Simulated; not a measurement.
# A CdSe/CdS heterostructure: alignment and tunnelling

Aim: the band alignment of CdSe/CdS and what a thin layer of the second crystal passes. The lead is CdSe zinc blende(111) and the layer set into it CdS zinc blende(111), on a common net of side 4.292 Å (-2.1 % and +2.2 % against typed lattice constants near PBE's). Layer spacings come from each crystal relaxed along the normal on that net, and the joins take bond lengths estimated from both crystals. The first steps treat the bulk crystals alone. r2SCAN has lattice constants of its own, so the true strain differs. A measured valence offset exists (0.42 eV, CdSe higher) and is compared at the end.

Method: r2SCAN DFT, plane waves, PAW files, in the first sound run; inputs show where later runs differ.

## 1. Starting point

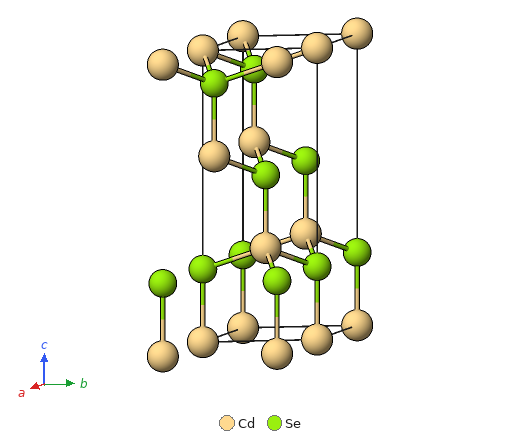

The cell as given, slightly off an axis (cadmium orange, selenium green). 2×1×1 cells are drawn. Bonds to atoms that aren't drawn are left out. Some periodic images of atoms are drawn too.

## 2. Relaxing along the normal, strain -0.021, crystal CdSe zinc blende(111)

The crystal is held to the common net and relaxed along the normal.

Contents of input.yaml:

```yaml
crystal:
  lattice:
    - [4.292, 0.0, 0.0]
    - [-2.146, 3.716981033, 0.0]
    - [0.0, 0.0, 10.8965685286]
  atoms:
    - { symbol: Cd, position: [0.0, 0.0, 0.0] }
    - { symbol: Se, position: [0.0, 0.0, 0.25] }
    - { symbol: Cd, position: [0.3333333333, 0.6666666667, 0.3333333333] }
    - { symbol: Se, position: [0.3333333333, 0.6666666667, 0.5833333333] }
    - { symbol: Cd, position: [0.6666666667, 0.3333333333, 0.6666666667] }
    - { symbol: Se, position: [0.6666666667, 0.3333333333, 0.9166666667] }
kpoints:
  mp_grid: { grid: [6, 6, 2] }
scf:
  occupations: { method: fixed }
  max_iter: 120
hamiltonian:
  xc: r2scan
output: {}
relax:
  f_tol: 0.01
  max_steps: 40
  cell: { fix: [a, b, angles] }
```

Launch:

```console
dft run input.yaml --threads 4 --pin off --max-ram 16384MiB --backend cpu --events-out ev --progress --plain --runs-dir out
```

Numbers of over 12 decimals in the logs are rounded to 6 here.

The log of the run:

```text
Engine: dft, aarch64-unknown-linux-gnu
Pseudopotentials: kind: paw
Pseudopotential: Cd, paw, valence charge 20, recommended cutoff 500 eV (meta_gga), Cd.paw
Pseudopotential: Se, paw, valence charge 16, recommended cutoff 500 eV (meta_gga), Se.paw
Functional definition: r2SCAN
  parameter k0 = 0.174
  parameter k1 = 0.065
  parameter a1 = 4.9479
  exchange = r2scan_x(k0 = k0, k1 = k1, a1 = a1)
  correlation = r2scan_c
Crystal: 6 atoms, lattice volume = 173.836 Å³
Basis set: ecut = 500 eV, 4425 PW (Γ), exchange–correlation on 128×128×320 points (64 copies of the dense FFT grid, shifted against one another)
Bands: 65, of which v1, the nominal top of the filled ones, is band 54 counted from 1 (53 counted from 0)
Symmetry: 18 space group operations
Space group: R3m (ITA 160), of the structure as read, at distance tolerance 5.6e-5 Å
k-points: 14 of 72 (time reversal used)
Non-local potential: Cd, projectors of the file, l = 0: 3, l = 1: 2, l = 2: 2, l = 3: 1
Non-local potential: Se, projectors of the file, l = 0: 2, l = 1: 2, l = 2: 3, l = 3: 1
PAW form: soft (Blöchl's): semilocal exchange-correlation on the pseudo side does not see the compensation charge
PAW frozen core: Cd, regenerated for the run's functional (the file was generated under x = pbe(κ = 0.804, μ = 0.219515), c = pbe(β = 0.066725))
PAW frozen core: Se, regenerated for the run's functional (the file was generated under x = pbe(κ = 0.804, μ = 0.219515), c = pbe(β = 0.066725))
PAW one-centre angular grid: Cd, 590 points (default); XC on 160 Gauss nodes
PAW one-centre angular grid: Se, 590 points (default); XC on 160 Gauss nodes
Initial density: superposition of atomic densities (neutral atoms: chi_scale 0, normalization atom), corrected by the library's trained network
Initial wavefunctions: pseudopotential atomic-orbital guess
Functional: x = r2scan, c = r2scan; τ floored in thin density (d = 2e-4 eV/Å³)
SCF iter   1: F=—  HF=-41243.437850 eV  |F-HF|=—  |Δ(HF+E_count)|=         —  Δρ=5.19e-3  dr2=2.94e-2  dr2_τ=4.48e-2  ethr=1.77e-3  ⟨swp⟩=5.0  Hψ=2611  notcnv=0  defer=118
preconditioner: auto → Resta (q_TF=auto, 2.520 Å⁻¹)  ε∞=3.7  [insulator: Δε(μ)=0.999 eV  Ē_g=12.487 eV  n_scr=50 (ndim 8)  ℏωp=20.7 eV  f_vac=0.213  ε∞_Penn≈3.7]
SCF iter   2: F=—  HF=-41243.459394 eV  |F-HF|=—  |Δ(HF+E_count)|=   2.15e-2  Δρ=2.90e-3  dr2=7.93e-3  dr2_τ=1.46e-3  ethr=2.72e-5  ⟨swp⟩=2.5  Hψ=1659  notcnv=0  defer=120
SCF iter   3: F=—  HF=-41243.462462 eV  |F-HF|=—  |Δ(HF+E_count)|=   3.07e-3  Δρ=8.95e-4  dr2=1.17e-3  dr2_τ=8.76e-5  ethr=7.34e-6  ⟨swp⟩=2.2  Hψ=983  notcnv=0  defer=106
automatic band count: iteration 3 solves 64 bands in place of 65: the levels show a gap, and the empty bands left out lie too high to hold charge; the band table lists the bands solved (type scf.n_extra_bands for more)
SCF iter   4: F=—  HF=-41243.462891 eV  |F-HF|=—  |Δ(HF+E_count)|=   4.29e-4  Δρ=1.88e-4  dr2=6.67e-5  dr2_τ=3.98e-6  ethr=1.08e-6  ⟨swp⟩=2.2  Hψ=1465  notcnv=0  defer=106
SCF iter   5: F=—  HF=-41243.463005 eV  |F-HF|=—  |Δ(HF+E_count)|=   1.14e-4  Δρ=6.60e-5  dr2=1.22e-5  dr2_τ=2.37e-7  ethr=6.17e-8  ⟨swp⟩=2.8  Hψ=1520  notcnv=0  defer=71
SCF iter   6: F=—  HF=-41243.463008 eV  |F-HF|=—  |Δ(HF+E_count)|=   3.20e-6  Δρ=2.03e-5  dr2=7.12e-7  dr2_τ=2.10e-8  ethr=1.13e-8  ⟨swp⟩=2.0  Hψ=1193  notcnv=0  defer=73
SCF iter   7: F=-41243.463009 eV  HF=-41243.463009 eV  |F-HF|=2.29e-8  |Δ(HF+E_count)|=   3.36e-7  Δρ=5.43e-6  dr2=4.42e-8  dr2_τ=1.74e-9  ethr=9.26e-11  ⟨swp⟩=4.0  Hψ=3157  notcnv=0
SCF 1 converged in 7 iterations: F = -41243.463009 eV  dr2 = 4.42e-8
  greatest PAW one-centre occupation: 1.001 electrons in one spin orbital (limit 2), on the Cd atom at site 4 (counted from 0), in its partial waves of l = 1
relax step   1: F+E_penalty+E_count = -41243.46300874 eV  Δ(F+E_penalty+E_count) = +0.000e0 eV  max|allowed force component| = 2.073e-1 eV/Å  Δτ_max = 0.0000 Å  P = -0.117 GPa  Ω = 173.836 Å³  fix = [a, b, alpha, beta, gamma]  reactions: a +0.857, b +0.857 GPa  (7 SCF iters, dr2 threshold 1.00e-7 eV, accepted)
Crystal: 6 atoms, lattice volume = 169.629 Å³
Basis set: ecut = 500 eV, 4317 PW (Γ), exchange–correlation on 128×128×320 points (64 copies of the dense FFT grid, shifted against one another)
Initial density: handed on by an earlier stage of this run
Initial wavefunctions: those handed on with the density
iter 1 solved again at ethr=1.19e-5 eV; its pass at ethr=3.10e-3 eV (dr2=1.28e-2 eV) is discarded
SCF iter   1: F=—  HF=-41243.333752 eV  |F-HF|=—  |Δ(HF+E_count)|=         —  Δρ=2.76e-3  dr2=1.33e-2  dr2_τ=1.92e-1  ethr=1.19e-5  ⟨swp⟩=1.9  Hψ=3324  notcnv=0  defer=105
automatic band count: iteration 1 solves 64 bands in place of 65: the levels show a gap, and the empty bands left out lie too high to hold charge; the band table lists the bands solved (type scf.n_extra_bands for more)
preconditioner: auto → Resta (q_TF=auto, 2.531 Å⁻¹)  ε∞=3.9  [insulator: Δε(μ)=1.004 eV  Ē_g=12.325 eV  n_scr=50 (ndim 8)  ℏωp=21.0 eV  f_vac=0.202  ε∞_Penn≈3.9]
SCF iter   2: F=—  HF=-41243.488423 eV  |F-HF|=—  |Δ(HF+E_count)|=   1.55e-1  Δρ=1.13e-3  dr2=1.59e-3  dr2_τ=1.70e-4  ethr=1.19e-5  ⟨swp⟩=3.1  Hψ=1720  notcnv=0  defer=106
SCF iter   3: F=—  HF=-41243.488354 eV  |F-HF|=—  |Δ(HF+E_count)|=   6.86e-5  Δρ=4.48e-4  dr2=2.28e-4  dr2_τ=2.46e-5  ethr=1.48e-6  ⟨swp⟩=3.0  Hψ=1620  notcnv=0  defer=106
SCF iter   4: F=—  HF=-41243.488517 eV  |F-HF|=—  |Δ(HF+E_count)|=   1.62e-4  Δρ=1.43e-4  dr2=3.86e-5  dr2_τ=9.77e-7  ethr=2.11e-7  ⟨swp⟩=2.0  Hψ=1450  notcnv=0  defer=104
SCF iter   5: F=—  HF=-41243.488529 eV  |F-HF|=—  |Δ(HF+E_count)|=   1.18e-5  Δρ=4.02e-5  dr2=3.60e-6  dr2_τ=1.65e-7  ethr=3.58e-8  ⟨swp⟩=2.0  Hψ=1208  notcnv=0  defer=104
SCF iter   6: F=-41243.488530 eV  HF=-41243.488530 eV  |F-HF|=2.08e-7  |Δ(HF+E_count)|=   1.33e-6  Δρ=1.65e-5  dr2=4.47e-7  dr2_τ=1.57e-8  ethr=5.56e-10  ⟨swp⟩=4.0  Hψ=3044  notcnv=0
SCF 2 converged in 6 iterations: F = -41243.488530 eV  dr2 = 4.47e-7
relax step   2: F+E_penalty+E_count = -41243.48853020 eV  Δ(F+E_penalty+E_count) = -2.552e-2 eV  max|allowed force component| = 6.511e-2 eV/Å  Δτ_max = 0.0158 Å  P = +1.080 GPa  Ω = 169.629 Å³  energy of the carried Pulay correction = +9.987e-4 eV  fix = [a, b, alpha, beta, gamma]  reactions: a +1.111, b +1.111 GPa  (6 SCF iters, dr2 threshold 6.00e-7 eV, accepted)
Crystal: 6 atoms, lattice volume = 171.222 Å³
Basis set: ecut = 500 eV, 4341 PW (Γ), exchange–correlation on 128×128×320 points (64 copies of the dense FFT grid, shifted against one another)
iter 1 solved again at ethr=9.03e-7 eV; its pass at ethr=3.10e-3 eV (dr2=9.75e-4 eV) is discarded
SCF iter   1: F=—  HF=-41243.478904 eV  |F-HF|=—  |Δ(HF+E_count)|=         —  Δρ=6.76e-4  dr2=9.62e-4  dr2_τ=1.31e-2  ethr=9.03e-7  ⟨swp⟩=1.5  Hψ=3201  notcnv=0  defer=104
automatic band count: iteration 1 solves 64 bands in place of 65: the levels show a gap, and the empty bands left out lie too high to hold charge; the band table lists the bands solved (type scf.n_extra_bands for more)
preconditioner: auto → Resta (q_TF=auto, 2.527 Å⁻¹)  ε∞=3.9  [insulator: Δε(μ)=1.047 eV  Ē_g=12.255 eV  n_scr=50 (ndim 8)  ℏωp=20.9 eV  f_vac=0.208  ε∞_Penn≈3.9]
SCF iter   2: F=—  HF=-41243.492505 eV  |F-HF|=—  |Δ(HF+E_count)|=   1.36e-2  Δρ=2.94e-4  dr2=1.48e-4  dr2_τ=1.48e-5  ethr=8.91e-7  ⟨swp⟩=2.9  Hψ=1694  notcnv=0  defer=106
SCF iter   3: F=—  HF=-41243.492586 eV  |F-HF|=—  |Δ(HF+E_count)|=   8.12e-5  Δρ=1.53e-4  dr2=3.90e-5  dr2_τ=2.07e-6  ethr=1.37e-7  ⟨swp⟩=2.4  Hψ=1472  notcnv=0  defer=103
SCF iter   4: F=—  HF=-41243.492591 eV  |F-HF|=—  |Δ(HF+E_count)|=   4.84e-6  Δρ=3.74e-5  dr2=3.63e-6  dr2_τ=1.27e-7  ethr=3.61e-8  ⟨swp⟩=2.0  Hψ=1210  notcnv=0  defer=106
SCF iter   5: F=-41243.492591 eV  HF=-41243.492591 eV  |F-HF|=9.04e-8  |Δ(HF+E_count)|=   5.25e-7  Δρ=1.47e-5  dr2=4.03e-7  dr2_τ=2.08e-8  ethr=5.56e-10  ⟨swp⟩=4.0  Hψ=2999  notcnv=0
SCF 3 converged in 5 iterations: F = -41243.492591 eV  dr2 = 4.03e-7
relax step   3: F+E_penalty+E_count = -41243.49259148 eV  Δ(F+E_penalty+E_count) = -4.061e-3 eV  max|allowed force component| = 1.403e-2 eV/Å  Δτ_max = 0.0013 Å  P = +0.559 GPa  Ω = 171.222 Å³  energy of the carried Pulay correction = +6.176e-4 eV  fix = [a, b, alpha, beta, gamma]  reactions: a +0.908, b +0.908 GPa  (5 SCF iters, dr2 threshold 6.00e-7 eV, accepted)
[...]
relax step   4: F+E_penalty+E_count = -41243.49273625 eV  Δ(F+E_penalty+E_count) = -1.448e-4 eV  max|allowed force component| = 1.638e-4 eV/Å  Δτ_max = 0.0009 Å  P = +0.608 GPa  Ω = 171.064 Å³  energy of the carried Pulay correction = +6.554e-4 eV  fix = [a, b, alpha, beta, gamma]  reactions: a +0.913, b +0.913 GPa  (5 SCF iters, dr2 threshold 4.83e-8 eV, accepted)
Initial wavefunctions: pseudopotential atomic-orbital guess (no wavefunctions were taken with the density)
iter 1 solved again at ethr=3.78e-8 eV; its pass at ethr=3.10e-3 eV (dr2=4.08e-5 eV) is discarded
SCF iter   1: F=—  HF=-41243.492035 eV  |F-HF|=—  |Δ(HF+E_count)|=         —  Δρ=2.72e-5  dr2=1.63e-7  dr2_τ=2.52e-6  ethr=3.78e-8  ⟨swp⟩=3.0  Hψ=4756  notcnv=0  defer=119
preconditioner: auto → Resta (q_TF=auto, 2.527 Å⁻¹)  ε∞=3.8  [insulator: Δε(μ)=1.029 eV  Ē_g=12.512 eV  n_scr=50 (ndim 8)  ℏωp=20.9 eV  f_vac=0.207  ε∞_Penn≈3.8]
SCF iter   2: F=—  HF=-41243.492125 eV  |F-HF|=—  |Δ(HF+E_count)|=   9.02e-5  Δρ=1.40e-5  dr2=4.44e-8  dr2_τ=5.29e-8  ethr=1.51e-10  ⟨swp⟩=2.0  Hψ=1588  notcnv=0  defer=104
SCF iter   3: F=—  HF=-41243.492125 eV  |F-HF|=—  |Δ(HF+E_count)|=   1.12e-7  Δρ=1.30e-6  dr2=1.26e-9  dr2_τ=5.75e-10  ethr=4.12e-11  ⟨swp⟩=2.0  Hψ=1462  notcnv=0  defer=104
SCF iter   4: F=—  HF=-41243.492125 eV  |F-HF|=—  |Δ(HF+E_count)|=   1.23e-9  Δρ=3.21e-7  dr2=1.90e-10  dr2_τ=1.20e-11  ethr=1.17e-12  ⟨swp⟩=2.0  Hψ=1538  notcnv=0  defer=104
SCF iter   5: F=-41243.492125 eV  HF=-41243.492125 eV  |F-HF|=1.46e-11  |Δ(HF+E_count)|=  1.75e-10  Δρ=8.80e-8  dr2=8.27e-12  dr2_τ=3.88e-12  ethr=1.00e-12  ⟨swp⟩=4.0  Hψ=2856  notcnv=0
SCF 5 converged in 5 iterations: F = -41243.492125 eV  dr2 = 8.27e-12
relax step   5: F+E_penalty+E_count = -41243.49212508 eV  Δ(F+E_penalty+E_count) = +6.112e-4 eV  max|allowed force component| = 1.982e-4 eV/Å  Δτ_max = 0.0000 Å  P = +0.604 GPa  Ω = 171.064 Å³  fix = [a, b, alpha, beta, gamma]  reactions: a +0.911, b +0.911 GPa  stress off target by 9.38e-3 GPa on what of the cell is left free  SCF on the basis re-selected at this cell (its energy is not comparable with the rows above)  (5 SCF iters)
basis re-selected at this cell: Δ(F+E_penalty+E_count) = +6.112e-4 eV, ΔP = -0.003 GPa vs the last step (what re-selecting the basis moved, of the pressure what is left beyond the Pulay correction that the steps carried, after the strain that the cell walked since its last selection, with what the two solves' SCF thresholds leave and, on support functions, any second-order correction that the steps lacked; it is no m [...]
SCF converged after 5 iterations
Free energy (F): -41243.492125 eV
Harris-Foulkes:  -41243.492125 eV  (|F-HF|=1.46e-11)
Internal energy: -41243.492125 eV  (E = F + TS)
E sigma→0 (E₀):  -41243.492125 eV
Fermi energy:    7.016401 eV
--- Per-component energies (eV) ---
  E_band       = -2801.048181
  E_kinetic    = 1873.199545
  E_local      = -19230.314876  (includes V_loc(G=0)·N_el)
  E_nonlocal   = -1682.149395
  E_hartree    = 9144.823180
  E_xc         = -800.094144
  E_vxc        = -1055.233106  (∫ρ·V_xc dr)
  E_paw        = -18094.032124  (= ΣΔE_a)
  E_vpaw       = -1063.774031  (= ΣTr[D̂ρ^β])
  E_aug_tail   = -0.000617  (compensation charges beyond the density's cutoff)
  E_vtau       = 67.577902  (kinetic-family band-sum trace: ∫τ·v_τ [+ j·A + Jᵃ·Aᵃ] dr)
  E_ewald      = -12447.935070
  E_core_change = -6.988623  (= ΣΔE_core)
  E_smearing   = -0.000000  (= −TS)
  E_closure    = 0.000000  (closes the sum)
  Σ components = -41243.492125   (vs F -41243.492125, Δ=0.00e0)
--- Forces (eV/Å), atoms counted from 1 ---
  atom   1  Cd     0.00000000     0.00000000     0.00019864
  atom   2  Se    -0.00000000    -0.00000000    -0.00019770
  atom   3  Cd     0.00000000     0.00000000     0.00019864
  atom   4  Se    -0.00000000    -0.00000000    -0.00019770
  atom   5  Cd     0.00000000     0.00000000     0.00019864
  atom   6  Se    -0.00000000    -0.00000000    -0.00019770
  max |Σ_I F_I| component: 2.83e-6 eV/Å
--- Stress (GPa, compression-positive) ---
        0.910951      -0.000000      -0.000000
        0.000000       0.910951       0.000000
       -0.000000       0.000000      -0.009377
  P = ⅓ Tr σ = 0.6042 GPa (6.042 kbar)
--- Relaxed structure (4 steps of the walk, 4 accepted, 1 SCFs on fresh bases) ---
  F+E_penalty+E_count = -41243.49212508 eV   max|allowed force component| = 1.982e-4 eV/Å   (the final SCF, on the basis selected at the relaxed cell)
  cell:  # Å, volume = 171.0637 Å³
    - [4.292000, 0, 0]
    - [-2.146000, 3.716981, 0]
    - [0, 0, 10.722791]
  atoms:
    - { symbol: Cd, position: [2.657255787783734e-19, 0, 0.00141411] }
    - { symbol: Se, position: [-2.657255787783734e-19, 0, 0.248586] }
    - { symbol: Cd, position: [0.333333, 0.666667, 0.334747] }
    - { symbol: Se, position: [0.333333, 0.666667, 0.581919] }
    - { symbol: Cd, position: [0.666667, 0.333333, 0.668081] }
    - { symbol: Se, position: [0.666667, 0.333333, 0.915253] }
```

It took 29 s on 4 threads of Arm Neoverse V1, shared host; peak memory 0.88 GiB; 1.8 min of CPU time.

Step by step:

```
step  energy less that of the first step (eV)  largest force component (eV/Å)  pressure (GPa)  volume (Å³)
   1                                   0.0000                          0.2073           -0.12       173.84
   2                                  -0.0255                          0.0651            1.08       169.63
   3                                  -0.0296                          0.0140            0.56       171.22
   4                                  -0.0297                          0.0002            0.61       171.06
  5*                                  -0.0291                          0.0002            0.60       171.06
```

Relaxation steps marked * repeat the geometry before them on a plane-wave basis chosen anew for their cell, so energy and pressure can jump there.

The run keeps the 18 symmetry operations that it works with, so distortions that break them were not tested.

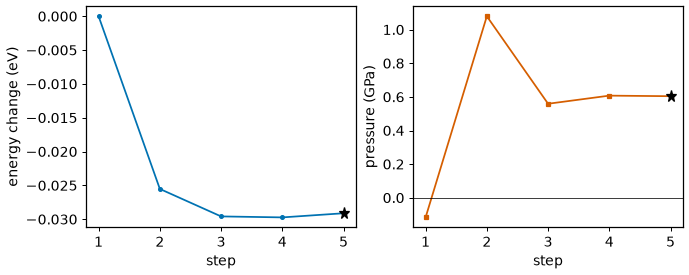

Energy and pressure along the relaxation. Stars mark steps on a basis chosen anew.

```
conventional cell, symmetrised  before   after  change
                         a (Å)   4.292   4.292  -0.0 %
                         b (Å)   4.292   4.292  -0.0 %
                         c (Å)  10.897  10.723  -1.6 %
              volume (Å³/atom)   28.97   28.51  -1.6 %
```

The atoms that moved most (Å, as changes of fractional coordinates times the final cell):

```
atom     dx     dy      dz  length
 Se2  0.000  0.000  -0.015   0.015
 Cd1  0.000  0.000   0.015   0.015
 Cd3  0.000  0.000   0.015   0.015
 Se4  0.000  0.000  -0.015   0.015
 Cd5  0.000  0.000   0.015   0.015
 Se6  0.000  0.000  -0.015   0.015
```

The relaxed structure:

```cif
data_structure
_symmetry_space_group_name_H-M 'P 1'
_symmetry_Int_Tables_number 1
_cell_length_a 4.2920
_cell_length_b 4.2920
_cell_length_c 10.7228
_cell_angle_alpha 90.000
_cell_angle_beta 90.000
_cell_angle_gamma 120.000
_cell_volume 171.06
loop_
_atom_site_label
_atom_site_type_symbol
_atom_site_fract_x
_atom_site_fract_y
_atom_site_fract_z
_atom_site_occupancy
Cd1 Cd 0.00000 0.00000 0.00141 1
Se2 Se 0.00000 0.00000 0.24859 1
Cd3 Cd 0.33333 0.66667 0.33475 1
Se4 Se 0.33333 0.66667 0.58192 1
Cd5 Cd 0.66667 0.33333 0.66808 1
Se6 Se 0.66667 0.33333 0.91525 1
```

This step gave:

```yaml
free_energy: -41243.4921 eV
fermi_energy: 7.016 eV
pressure: 0.6042 GPa
```

The relaxation ends with a largest force component of 2.0e-4 eV/Å.

## 3. The bulk crystal and its band edges, strain -0.021, crystal CdSe zinc blende(111)

The band edges of this cell are searched, off the mesh as well.

Contents of input.yaml:

```yaml
crystal:
  lattice:
    - [4.292, 0.0, 0.0]
    - [-2.146, 3.716981033, 0.0]
    - [0.0, 0.0, 10.7227911029]
  atoms:
    - { symbol: Cd, position: [0.0, 0.0, 0.0014141138] }
    - { symbol: Se, position: [0.0, 0.0, 0.2485858862] }
    - { symbol: Cd, position: [0.3333333333, 0.6666666667, 0.3347474471] }
    - { symbol: Se, position: [0.3333333333, 0.6666666667, 0.5819192196] }
    - { symbol: Cd, position: [0.6666666667, 0.3333333333, 0.6680807804] }
    - { symbol: Se, position: [0.6666666667, 0.3333333333, 0.9152525529] }
kpoints:
  mp_grid: { grid: [8, 8, 4] }
  band_path: { path: [VBM, CBM], npoints: 24 }
scf:
  occupations: { method: fixed }
  max_iter: 120
hamiltonian:
  xc: r2scan
output:
  eigenvalues: true
checkpoint:
  write: CdSe.run
  compress: false
  write_wavefunctions: false
```

The log of the run:

```text
[...]
Crystal: 6 atoms, lattice volume = 171.064 Å³
Basis set: ecut = 500 eV, 4317 PW (Γ), exchange–correlation on 128×128×320 points (64 copies of the dense FFT grid, shifted against one another)
Bands: 65, of which v1, the nominal top of the filled ones, is band 54 counted from 1 (53 counted from 0)
Symmetry: 18 space group operations
[...]
k-points: 35 of 256 (time reversal used)
[...]
SCF iter   1: F=—  HF=-41243.472093 eV  |F-HF|=—  |Δ(HF+E_count)|=         —  Δρ=5.20e-3  dr2=2.84e-2  dr2_τ=4.52e-2  ethr=1.77e-3  ⟨swp⟩=4.9  Hψ=6734  notcnv=0  defer=302
[...]
SCF iter   7: F=-41243.498694 eV  HF=-41243.498694 eV  |F-HF|=2.43e-8  |Δ(HF+E_count)|=   3.07e-7  Δρ=5.32e-6  dr2=4.38e-8  dr2_τ=1.57e-9  ethr=9.26e-11  ⟨swp⟩=9.2  Hψ=8498  notcnv=0
SCF 1 converged in 7 iterations: F = -41243.498694 eV  dr2 = 4.38e-8
[...]
NSCF: frozen V_eff on 34 k-points
[...]
SCF converged after 7 iterations
Free energy (F): -41243.498694 eV
[...]
Internal energy: -41243.498694 eV  (E = F + TS)
E sigma→0 (E₀):  -41243.498694 eV
Fermi energy:    7.014726 eV
[...]
--- Band table (eV; the first three rows and the last of 35) ---
  k-point 0: bands = [... 50 lower, 6.4622, 6.9205, 7.0147, 7.0147, 8.0450, 9.9496, 9.9496, 13.3340, ... 7 higher]
  k-point 1: bands = [... 50 lower, 6.6340, 6.6340, 6.9601, 6.9601, 8.5956, 9.7812, 9.9724, 13.2138, ... 7 higher]
  k-point 2: bands = [... 50 lower, 6.8171, 6.8171, 6.8171, 6.8171, 9.3188, 9.3188, 9.9683, 13.0985, ... 7 higher]
  k-point 34: bands = [... 50 lower, 5.0511, 5.2613, 5.2613, 5.7372, 11.2304, 11.8666, 11.8666, 12.5132, ... 7 higher]
```

It took 52 s on 4 threads; peak memory 1 GiB.

Reading the cycles: dr2 is the Hartree energy of the density residual (eV), the measure of convergence; HF is the Harris–Foulkes estimate of the energy, which meets the free energy F at convergence.

This step gave:

```yaml
free_energy: -41243.4987 eV
fermi_energy: 7.015 eV
gap_on_the_k_mesh: 1.030 eV
gap_on_path: 1.030 eV, by band count; negative where bands overlap
edge_places_on_path: 0, 0 1/A along the path
```

Levels at VBM (eV): -7.81, -7.81, -7.80, -7.80, -7.80, -7.80, -7.80, -7.80, -3.55, -3.55, -0.55, -0.55, -0.55, -0.55, -0.09, 0.00, 0.00, 1.03, 2.93, 2.93, 6.32, 6.54, 6.54, 6.87, 6.87, 7.09, 7.09, 7.09.

The searched edges give 1.03 eV, as on the mesh.

[end of part 1 of 6]

[Logs are printed without paths, hosts, clocks, repeated set-up lines and the standing remarks that a program may print on its own settings, such as how far it seeks lower states.]

[Hosts, paths, dates, database ids (printed as entryN), source tags and the programs' standing remarks are cut or masked in the printed files.]
